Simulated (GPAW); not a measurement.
# Run report: CH5FSi, property calculation

System: CH5FSi, SMILES C[SiH2]F.
Method: PBE/dzp, RKS, scalar-relativistic datasets (GPAW 26.7.0).

The geometry comes from this level: PBE0-D4/def2-TZVP.

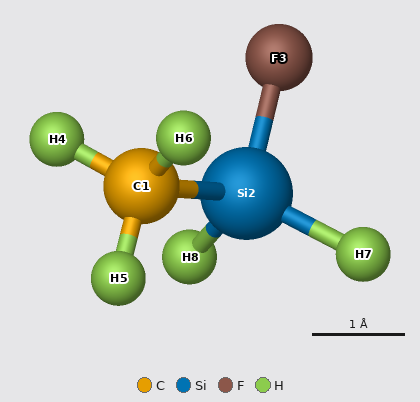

Figure 1. The input geometry (ball-and-stick view, seen at a tilt; atoms are numbered from 1 in the order of the input).

## Input (sp.py)
```python
import numpy as np
from ase import Atoms
from ase.units import Bohr, Debye
from gpaw import GPAW

# Geometry
positions_bohr = np.array(
              [[ -0.985303,   1.323375,  -0.825810],
               [  0.847353,  -1.213204,   0.746820],
               [  3.678352,  -1.227566,  -0.337883],
               [ -1.062782,   1.025176,  -2.866904],
               [ -2.922839,   1.347753,  -0.106770],
               [ -0.145887,   3.175307,  -0.469408],
               [  1.017995,  -0.795197,   3.516213],
               [ -0.252656,  -3.743925,   0.238105]])
system = Atoms(['C', 'Si', 'F', 'H', 'H', 'H', 'H', 'H'], positions=positions_bohr * Bohr)
system.center(vacuum=4.5)

# GPAW settings
dft = GPAW(mode='lcao', maxiter=150, h=0.18, basis='dzp', xc='PBE', txt='-')
system.calc = dft

energy = system.get_potential_energy()
print(f'Energy = {energy:.5f} eV')
forces = system.get_forces()
print('Forces (eV/Ang)')
for symbol, f in zip(system.symbols, forces):
    print(f'{symbol:2} {f[0]:9.4f} {f[1]:9.4f} {f[2]:9.4f}')
dipole = system.get_dipole_moment() / Debye
print(f'Dipole                  {np.linalg.norm(dipole):.3f} D')
homo, lumo = dft.get_homo_lumo()
print(f'HOMO                    {homo:.3f} eV')
print(f'LUMO = {lumo:.3f} eV')
print(f'Gap: {lumo - homo:.3f} eV')
```

Run on 1 thread of AMD EPYC (Zen 5), 176 GiB of memory available, shared host.

Launch command:
```bash
python sp.py > sp.log
```

## The program's output
```
__  _  _
 | _ |_)|_||  |
 |__||  | ||/\| - 26.7.0

units:  Angstrom and eV
cores:  1
OpenMP: False

Versions:
  Python: 3.12.14
  ASE:    3.29.0
  Numpy:  2.5.5
  Scipy:  1.18.1
  Libxc:  7.0.0

        _gpaw.cpython-312-x86_64-linux-gnu.so

Input parameters:
  mode=LCAO(),
  basis={'default': 'dzp'},
  h=0.18,
  maxiter=150,
  xc=XC(name='PBE')
         .------------------------------.
        /|                              |
       / |                              |
      /  |                              |
     /   |                              |
    /    |                              |
   /     |                              |
  /      |                              |
 *       |                              |
 |       |                              |
 |       |           H                  |
 |       |       H   H                  |
 |       |         C Si  F              |
 |       |         H                    |
 |       |                              |
 |       .------------------------------.
 |      /                              /
 |     /                              /
 |    /                              /
 |   /                              /
 |  /                              /
 | /                              /
 |/                              /
 *------------------------------*

Atoms  # Å, Bohr magnetons
|   | symbol |        x |        y |        z |    initial magnetic moments |
|---|--------|----------|----------|----------|-----------------------------|
| 0 |      C | 5.525300 | 7.181500 | 5.580100 | ( 0.0000,  0.0000,  0.0000) |
| 1 |     Si | 6.495100 | 5.839200 | 6.412300 | ( 0.0000,  0.0000,  0.0000) |
| 2 |      F | 7.993200 | 5.831600 | 5.838300 | ( 0.0000,  0.0000,  0.0000) |
| 3 |      H | 5.484300 | 7.023700 | 4.500000 | ( 0.0000,  0.0000,  0.0000) |
| 4 |      H | 4.500000 | 7.194400 | 5.960600 | ( 0.0000,  0.0000,  0.0000) |
| 5 |      H | 5.969500 | 8.161500 | 5.768700 | ( 0.0000,  0.0000,  0.0000) |
| 6 |      H | 6.585400 | 6.060400 | 7.877800 | ( 0.0000,  0.0000,  0.0000) |
| 7 |      H | 5.913000 | 4.500000 | 6.143100 | ( 0.0000,  0.0000,  0.0000) |

Unit cell  # Å
| periodic |         x |         y |         z |   lengths |    angles |
|----------|-----------|-----------|-----------|-----------|-----------|
|       no | 12.493200 |  0.000000 |  0.000000 | 12.493200 | 90.000000 |
|       no |  0.000000 | 12.661500 |  0.000000 | 12.661500 | 90.000000 |
|       no |  0.000000 |  0.000000 | 12.377800 | 12.377800 | 90.000000 |

Number of symmetries: 1
Symmetry operations  # r_c * U_cc + t_c -> r_c
|   | kind |            matrix            |
|---|------|------------------------------|
| 0 |  E   |  1, 0, 0,  0, 1, 0,  0, 0, 1 |

BZ-sampling:
  Number of BZ points: 1
  Number of IBZ points: 1

  Monkhorst-Pack size: [1, 1, 1]
  Monkhorst-Pack shift: [0, 0, 0]

K-points  # in reciprocal-cell coordinates
|   |                                coordinates |     weight |
|---|--------------------------------------------|------------|
| 0 | (  0.00000000,   0.00000000,   0.00000000) | 1.00000000 |

basis functions: 64
Spin-components: 1 (collinear spins)
Bands:           16
Projectors:      30
Spin-degeneracy: 2
Datatype:        <class 'float'>

  Storage: CPU
  Wave functions: 8_192 bytes (8_192 per core)

Parallelization:
  kpt:    1
  domain: 1
  band:   1

Density:
  Valence electrons: 20.0
  Components: 1
  Grid points: [68 72 68]
  Charge: 0.0  # |e|

Potential:
  Grid points: [68 72 68]

species:
  C:
    name:    Carbon
    Z:       6.0
    valence: 4
    core:    2
    charge:  0.0  # [|e|]
    file:    C.PBE.gz
    compensation charges:
      type: gauss
      rc: 0.20  # [Å]
      lmax: 2
    cutoffs:
      filter: 1.14  # [Å]
      core: 1.14  # [Å]
    projectors
    | kind |    occ | energy [eV] | rcut [Å] |
    |------|--------|-------------|----------|
    |   2s |  2.000 |     -13.751 |    0.635 |
    |   2p |  2.000 |      -5.284 |    0.635 |
    |    s |        |      13.461 |    0.635 |
    |    p |        |      21.927 |    0.635 |
    |    d |        |       0.000 |    0.635 |

    LCAO basis set for C:
      Name: dzp
      File: C.dzp.basis.gz
      Number of radial functions: 5
      Number of spherical harmonics: 13
        l=0, rc=5.5469 Bohr: 2s-sz confined orbital
        l=1, rc=6.6719 Bohr: 2p-sz confined orbital
        l=0, rc=3.0312 Bohr: 2s-dz split-valence wave
        l=1, rc=3.7500 Bohr: 2p-dz split-valence wave
        l=2, rc=6.6719 Bohr: d-type Gaussian polarization
      Number of RI-basis functions 0

  Si:
    name:    Silicon
    Z:       14.0
    valence: 4
    core:    10
    charge:  0.0  # [|e|]
    file:    Si.PBE.gz
    compensation charges:
      type: gauss
      rc: 0.33  # [Å]
      lmax: 2
    cutoffs:
      filter: 1.86  # [Å]
      core: 2.06  # [Å]
    projectors
    | kind |    occ | energy [eV] | rcut [Å] |
    |------|--------|-------------|----------|
    |   3s |  2.000 |     -10.812 |    1.058 |
    |   3p |  2.000 |      -4.081 |    1.058 |
    |    s |        |      16.399 |    1.058 |
    |    p |        |      23.130 |    1.058 |
    |    d |        |       0.000 |    1.058 |

    LCAO basis set for Si:
      Name: dzp
      File: Si.dzp.basis.gz
      Number of radial functions: 5
      Number of spherical harmonics: 13
        l=0, rc=6.8594 Bohr: 3s-sz confined orbital
        l=1, rc=9.0625 Bohr: 3p-sz confined orbital
        l=0, rc=3.8906 Bohr: 3s-dz split-valence wave
        l=1, rc=5.2344 Bohr: 3p-dz split-valence wave
        l=2, rc=9.0625 Bohr: d-type Gaussian polarization
      Number of RI-basis functions 0

  F:
    name:    Fluorine
    Z:       9.0
    valence: 7
    core:    2
    charge:  0.0  # [|e|]
    file:    F.PBE.gz
    compensation charges:
      type: gauss
      rc: 0.20  # [Å]
      lmax: 2
    cutoffs:
      filter: 1.14  # [Å]
      core: 0.74  # [Å]
    projectors
    | kind |    occ | energy [eV] | rcut [Å] |
    |------|--------|-------------|----------|
    |   2s |  2.000 |     -29.898 |    0.635 |
    |   2p |  5.000 |     -11.110 |    0.635 |
    |    s |        |      -2.687 |    0.635 |
    |    p |        |      16.102 |    0.635 |
    |    d |        |       0.000 |    0.635 |

    LCAO basis set for F:
      Name: dzp
      File: F.dzp.basis.gz
      Number of radial functions: 5
      Number of spherical harmonics: 13
        l=0, rc=3.8594 Bohr: 2s-sz confined orbital
        l=1, rc=4.8750 Bohr: 2p-sz confined orbital
        l=0, rc=2.0156 Bohr: 2s-dz split-valence wave
        l=1, rc=2.6094 Bohr: 2p-dz split-valence wave
        l=2, rc=4.8750 Bohr: d-type Gaussian polarization
      Number of RI-basis functions 0

  H:
    name:    Hydrogen
    Z:       1.0
    valence: 1
    core:    0
    charge:  0.0  # [|e|]
    file:    H.PBE.gz
    compensation charges:
      type: gauss
      rc: 0.15  # [Å]
      lmax: 2
    cutoffs:
      filter: 0.85  # [Å]
      core: 0.53  # [Å]
    projectors
    | kind |    occ | energy [eV] | rcut [Å] |
    |------|--------|-------------|----------|
    |   1s |  1.000 |      -6.494 |    0.476 |
    |    s |        |      20.717 |    0.476 |
    |    p |        |       0.000 |    0.476 |

    LCAO basis set for H:
      Name: dzp
      File: H.dzp.basis.gz
      Number of radial functions: 3
      Number of spherical harmonics: 5
        l=0, rc=6.4219 Bohr: 1s-sz confined orbital
        l=0, rc=3.6094 Bohr: 1s-dz split-valence wave
        l=1, rc=6.4219 Bohr: p-type Gaussian polarization
      Number of RI-basis functions 0

Reference energy: -11690.503962  # eV

eigensolver:
  <gpaw.new.lcao.eigensolver.LCAOEigensolver object at 0x7d45908e84a0>
density mixing:
  MSR1-Mixer
  Pratt-step length: 0.05
  Maximum mixing coefficient: 0.75
  Old densities: 10
  SVD Regularization: 0.005
  Good broyden scale: 1.0
  Trust region scale: 1.0
  Backstep threshold: 4.0
  History deletion threshold: 6.0
  Fourier metric: weight=20.0, sigma=0.015

occupation numbers:
  # Zero width

FastPoissonSolver using
    Stencil: 6*3+1=19 point O(h^6) finite-difference Laplacian
    FFT axes: []
    FST axes: [np.int64(0), np.int64(2), np.int64(1)]

xc functional:
  name: PBE with 2 nearest neighbor stencil
interpolation: tri-quintic # 5. degree polynomial

         .------------------------------.
        /|                              |
       / |                              |
      /  |                              |
     /   |                              |
    /    |                              |
   /     |                              |
  /      |                              |
 *       |                              |
 |       |                              |
 |       |           H                  |
 |       |       H   H                  |
 |       |         C Si  F              |
 |       |         H                    |
 |       |                              |
 |       .------------------------------.
 |      /                              /
 |     /                              /
 |    /                              /
 |   /                              /
 |  /                              /
 | /                              /
 |/                              /
 *------------------------------*

Atoms  # Å, Bohr magnetons
|   | symbol |        x |        y |        z |    initial magnetic moments |
|---|--------|----------|----------|----------|-----------------------------|
| 0 |      C | 5.525300 | 7.181500 | 5.580100 | ( 0.0000,  0.0000,  0.0000) |
| 1 |     Si | 6.495100 | 5.839200 | 6.412300 | ( 0.0000,  0.0000,  0.0000) |
| 2 |      F | 7.993200 | 5.831600 | 5.838300 | ( 0.0000,  0.0000,  0.0000) |
| 3 |      H | 5.484300 | 7.023700 | 4.500000 | ( 0.0000,  0.0000,  0.0000) |
| 4 |      H | 4.500000 | 7.194400 | 5.960600 | ( 0.0000,  0.0000,  0.0000) |
| 5 |      H | 5.969500 | 8.161500 | 5.768700 | ( 0.0000,  0.0000,  0.0000) |
| 6 |      H | 6.585400 | 6.060400 | 7.877800 | ( 0.0000,  0.0000,  0.0000) |
| 7 |      H | 5.913000 | 4.500000 | 6.143100 | ( 0.0000,  0.0000,  0.0000) |

Unit cell  # Å
| periodic |         x |         y |         z |   lengths |    angles |
|----------|-----------|-----------|-----------|-----------|-----------|
|       no | 12.493200 |  0.000000 |  0.000000 | 12.493200 | 90.000000 |
|       no |  0.000000 | 12.661500 |  0.000000 | 12.661500 | 90.000000 |
|       no |  0.000000 |  0.000000 | 12.377800 | 12.377800 | 90.000000 |

Number of symmetries: 1
Symmetry operations  # r_c * U_cc + t_c -> r_c
|   | kind |            matrix            |
|---|------|------------------------------|
| 0 |  E   |  1, 0, 0,  0, 1, 0,  0, 0, 1 |

BZ-sampling:
  Number of BZ points: 1
  Number of IBZ points: 1

  Monkhorst-Pack size: [1, 1, 1]
  Monkhorst-Pack shift: [0, 0, 0]

K-points  # in reciprocal-cell coordinates
|   |                                coordinates |     weight |
|---|--------------------------------------------|------------|
| 0 | (  0.00000000,   0.00000000,   0.00000000) | 1.00000000 |

basis functions: 64
Spin-components: 1 (collinear spins)
Bands:           16
Projectors:      30
Spin-degeneracy: 2
Datatype:        <class 'float'>

  Storage: CPU
  Wave functions: 8_192 bytes (8_192 per core)

Parallelization:
  kpt:    1
  domain: 1
  band:   1

Density:
  Valence electrons: 20.0
  Components: 1
  Grid points: [68 72 68]
  Charge: 0.0  # |e|

Potential:
  Grid points: [68 72 68]

species:
  C:
    name:    Carbon
    Z:       6.0
    valence: 4
    core:    2
    charge:  0.0  # [|e|]
    file:    C.PBE.gz
    compensation charges:
      type: gauss
      rc: 0.20  # [Å]
      lmax: 2
    cutoffs:
      filter: 1.14  # [Å]
      core: 1.14  # [Å]
    projectors
    | kind |    occ | energy [eV] | rcut [Å] |
    |------|--------|-------------|----------|
    |   2s |  2.000 |     -13.751 |    0.635 |
    |   2p |  2.000 |      -5.284 |    0.635 |
    |    s |        |      13.461 |    0.635 |
    |    p |        |      21.927 |    0.635 |
    |    d |        |       0.000 |    0.635 |

    LCAO basis set for C:
      Name: dzp
      File: C.dzp.basis.gz
      Number of radial functions: 5
      Number of spherical harmonics: 13
        l=0, rc=5.5469 Bohr: 2s-sz confined orbital
        l=1, rc=6.6719 Bohr: 2p-sz confined orbital
        l=0, rc=3.0312 Bohr: 2s-dz split-valence wave
        l=1, rc=3.7500 Bohr: 2p-dz split-valence wave
        l=2, rc=6.6719 Bohr: d-type Gaussian polarization
      Number of RI-basis functions 0

  Si:
    name:    Silicon
    Z:       14.0
    valence: 4
    core:    10
    charge:  0.0  # [|e|]
    file:    Si.PBE.gz
    compensation charges:
      type: gauss
      rc: 0.33  # [Å]
      lmax: 2
    cutoffs:
      filter: 1.86  # [Å]
      core: 2.06  # [Å]
    projectors
    | kind |    occ | energy [eV] | rcut [Å] |
    |------|--------|-------------|----------|
    |   3s |  2.000 |     -10.812 |    1.058 |
    |   3p |  2.000 |      -4.081 |    1.058 |
    |    s |        |      16.399 |    1.058 |
    |    p |        |      23.130 |    1.058 |
    |    d |        |       0.000 |    1.058 |

    LCAO basis set for Si:
      Name: dzp
      File: Si.dzp.basis.gz
      Number of radial functions: 5
      Number of spherical harmonics: 13
        l=0, rc=6.8594 Bohr: 3s-sz confined orbital
        l=1, rc=9.0625 Bohr: 3p-sz confined orbital
        l=0, rc=3.8906 Bohr: 3s-dz split-valence wave
        l=1, rc=5.2344 Bohr: 3p-dz split-valence wave
        l=2, rc=9.0625 Bohr: d-type Gaussian polarization
      Number of RI-basis functions 0

  F:
    name:    Fluorine
    Z:       9.0
    valence: 7
    core:    2
    charge:  0.0  # [|e|]
    file:    F.PBE.gz
    compensation charges:
      type: gauss
      rc: 0.20  # [Å]
      lmax: 2
    cutoffs:
      filter: 1.14  # [Å]
      core: 0.74  # [Å]
    projectors
    | kind |    occ | energy [eV] | rcut [Å] |
    |------|--------|-------------|----------|
    |   2s |  2.000 |     -29.898 |    0.635 |
    |   2p |  5.000 |     -11.110 |    0.635 |
    |    s |        |      -2.687 |    0.635 |
    |    p |        |      16.102 |    0.635 |
    |    d |        |       0.000 |    0.635 |

    LCAO basis set for F:
      Name: dzp
      File: F.dzp.basis.gz
      Number of radial functions: 5
      Number of spherical harmonics: 13
        l=0, rc=3.8594 Bohr: 2s-sz confined orbital
        l=1, rc=4.8750 Bohr: 2p-sz confined orbital
        l=0, rc=2.0156 Bohr: 2s-dz split-valence wave
        l=1, rc=2.6094 Bohr: 2p-dz split-valence wave
        l=2, rc=4.8750 Bohr: d-type Gaussian polarization
      Number of RI-basis functions 0

  H:
    name:    Hydrogen
    Z:       1.0
    valence: 1
    core:    0
    charge:  0.0  # [|e|]
    file:    H.PBE.gz
    compensation charges:
      type: gauss
      rc: 0.15  # [Å]
      lmax: 2
    cutoffs:
      filter: 0.85  # [Å]
      core: 0.53  # [Å]
    projectors
    | kind |    occ | energy [eV] | rcut [Å] |
    |------|--------|-------------|----------|
    |   1s |  1.000 |      -6.494 |    0.476 |
    |    s |        |      20.717 |    0.476 |
    |    p |        |       0.000 |    0.476 |

    LCAO basis set for H:
      Name: dzp
      File: H.dzp.basis.gz
      Number of radial functions: 3
      Number of spherical harmonics: 5
        l=0, rc=6.4219 Bohr: 1s-sz confined orbital
        l=0, rc=3.6094 Bohr: 1s-dz split-valence wave
        l=1, rc=6.4219 Bohr: p-type Gaussian polarization
      Number of RI-basis functions 0

Reference energy: -11690.503962  # eV

eigensolver:
  <gpaw.new.lcao.eigensolver.LCAOEigensolver object at 0x7d4586e2b560>
density mixing:
  MSR1-Mixer
  Pratt-step length: 0.05
  Maximum mixing coefficient: 0.75
  Old densities: 10
  SVD Regularization: 0.005
  Good broyden scale: 1.0
  Trust region scale: 1.0
  Backstep threshold: 4.0
  History deletion threshold: 6.0
  Fourier metric: weight=20.0, sigma=0.015

occupation numbers:
  # Zero width

FastPoissonSolver using
    Stencil: 6*3+1=19 point O(h^6) finite-difference Laplacian
    FFT axes: []
    FST axes: [np.int64(0), np.int64(2), np.int64(1)]

xc functional:
  name: PBE with 2 nearest neighbor stencil
interpolation: tri-quintic # 5. degree polynomial

Initialization done in: 12.122 s

convergence criteria:
- Maximum [total energy] change in last 3 cyles: 0.0005 eV / valence electron
- Maximum integral of absolute [dens]ity change: 0.0001 electrons / valence electron
- Maximum integral of absolute [eigenst]ate change: 4e-08 eV^2 / valence electron
maximum number of iterations: 150

SCF iterations
|iter     |     time |      energy | eigst |  dens |
|---------|----------|-------------|-------|-------|
|iter:   1| 00:00:12 |  -38.626017 |      c|       |
|iter:   2| 00:00:13 |  -38.192683 |      c| -0.70 |
|iter:   3| 00:00:14 |  -36.425992 |      c| -0.73 |
|iter:   4| 00:00:15 |  -36.394985 |      c| -1.36 |
|iter:   5| 00:00:16 |  -36.391741 |      c| -1.87 |
|iter:   6| 00:00:17 |  -36.391826c|      c| -2.59 |
|iter:   7| 00:00:18 |  -36.391833c|      c| -3.16 |
|iter:   8| 00:00:19 |  -36.391833c|      c| -3.66 |
|iter:   9| 00:00:19 |  -36.391833c|      c| -4.26c|

Converged in 9 steps
SCF loop duration: 7.407 s (0.823 s/step)
Energy contributions relative to reference atoms: (reference = -11690.503962)

Energy contributions:
  Kinetic:          37.282184
  Coulomb:         -39.064884
  Zero:              0.228550
  External:          0.000000
  Xc:              -34.837684
  Entropy:           0.000000
  Spinorbit:         0.000000
  ----------------------------
  Free energy:     -36.391833
  Extrapolated:    -36.391833

dipole moment: (-0.324414, 0.133297, 0.005770)  # |e|*Ang

Fermi level: -3.816
Eigenvalues  # (at kpt = [0.000, 0.000, 0.000])
| band index |      eig [eV] | occ [0-2] |
|------------|---------------|-----------|
|          0 |       -29.140 |     2.000 |
|        ... |               |           |
|          2 |       -13.115 |     2.000 |
|          3 |       -10.687 |     2.000 |
|          4 |       -10.513 |     2.000 |
|          5 |       -10.031 |     2.000 |
|          6 |        -9.719 |     2.000 |
|          7 |        -9.685 |     2.000 |
|          8 |        -7.723 |     2.000 |
|          9 |        -7.695 |     2.000 |
|         10 |         0.064 |     0.000 |
|         11 |         1.276 |     0.000 |
|         12 |         2.245 |     0.000 |
|         13 |         2.333 |     0.000 |
|         14 |         2.944 |     0.000 |
|         15 |         3.445 |     0.000 |

Gap: 7.759 eV
Transition (v -> c):
  (s=0, k=0, n=9, [0.00, 0.00, 0.00]) -> (s=0, k=0, n=10, [0.00, 0.00, 0.00])
No difference between direct/indirect transitions
vacuum-level: 0.000  # V
Energy = -36.39183 eV

Forces  # eV/Ang
|        x |        y |        z |
|----------|----------|----------|
|  0.21271 | -0.33047 |  0.20627 |  # C    0
| -1.08165 |  0.07782 |  0.34811 |  # Si   1
|  1.52612 |  0.04586 | -0.56668 |  # F    2
| -0.03040 | -0.11082 | -0.69967 |  # H    3
| -0.66795 |  0.00855 |  0.24840 |  # H    4
|  0.28598 |  0.61886 |  0.12810 |  # H    5
| -0.03462 |  0.05884 |  0.38283 |  # H    6
| -0.20125 | -0.33080 | -0.04497 |  # H    7

Force computation time: 0.303  # s
Forces (eV/Ang)
C     0.2127   -0.3305    0.2063
Si   -1.0817    0.0778    0.3481
F     1.5261    0.0459   -0.5667
H    -0.0304   -0.1108   -0.6997
H    -0.6680    0.0085    0.2484
H     0.2860    0.6189    0.1281
H    -0.0346    0.0588    0.3828
H    -0.2013   -0.3308   -0.0450
Dipole                  1.685 D
HOMO                    -7.695 eV
LUMO = 0.064 eV
Gap: 7.759 eV
```

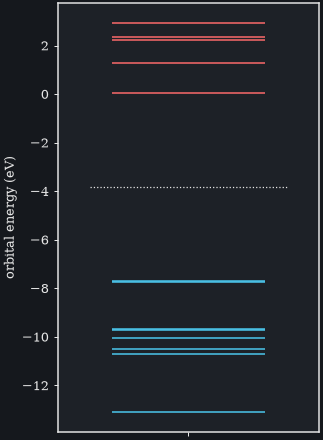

Figure 2. Orbital energies near the frontier; the dotted line parts filled from empty levels, and levels within 0.02 eV of each other stand side by side. Highest filled −7.70 eV, lowest empty 0.06 eV, 7.76 eV apart.

## Results in brief

```tsv
quantity	value
outcome	converged
energy relative to the program's reference atoms	−36.3918 eV
basis functions	64
largest force	1.629 eV/Å
HOMO	−7.70 eV
LUMO	0.06 eV
dipole moment	1.68 D
wall time	21 s
peak memory	0.77 GiB
```
